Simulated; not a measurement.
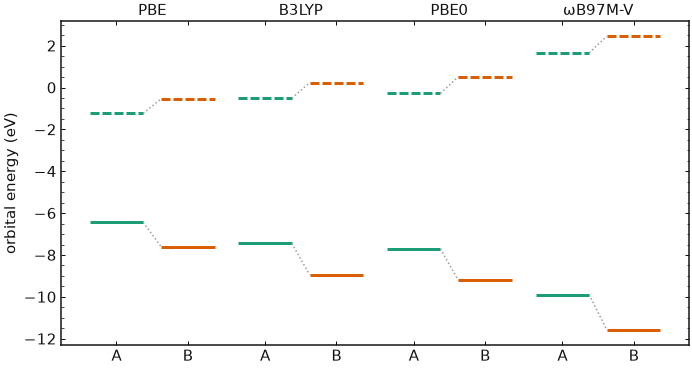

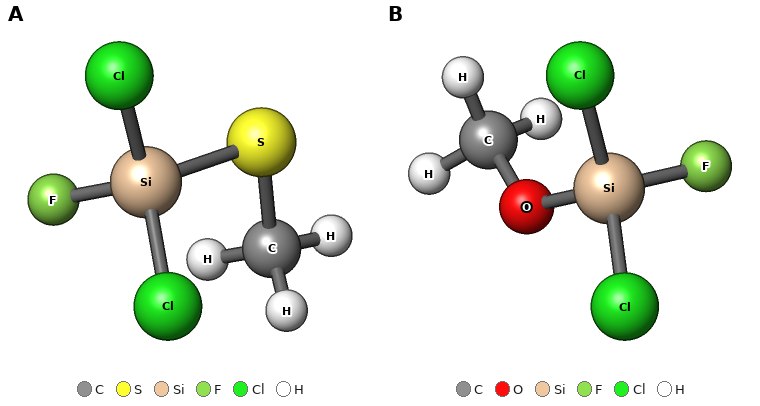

One change: A, CH₃Cl₂FSSi (SMILES CS[Si](F)(Cl)Cl), becomes B, CH₃Cl₂FOSi (SMILES CO[Si](F)(Cl)Cl). CH₃S (bound through S) on Si is replaced by CH₃O (bound through O). HOMO (solid) and LUMO (dashed) computed in def2-TZVPP at PBE0-D4/def2-TZVP geometries, both minima by their frequencies, gas phase. Empty levels above zero depend strongly on the basis.

**What does the change do to HOMO and LUMO?**

PBE: the HOMO falls by 1.16 eV, the LUMO rises by 0.69 eV, and the separation goes from 5.21 to 7.05 eV. B3LYP: the HOMO falls by 1.50 eV, the LUMO rises by 0.74 eV, and the separation goes from 6.94 to 9.18 eV. PBE0: the HOMO falls by 1.51 eV, the LUMO rises by 0.80 eV, and the separation goes from 7.42 to 9.74 eV. ωB97M-V: the HOMO falls by 1.70 eV, the LUMO rises by 0.80 eV, and the separation goes from 11.55 to 14.05 eV.

**Do the functionals agree on the effect?**

They agree on the direction for both levels; the HOMO shift lies between −1.70 and −1.16 eV and the LUMO shift between 0.69 and 0.80 eV, while the separations themselves differ by up to 7.0 eV between functionals.

Note: one conformer of each flexible molecule.
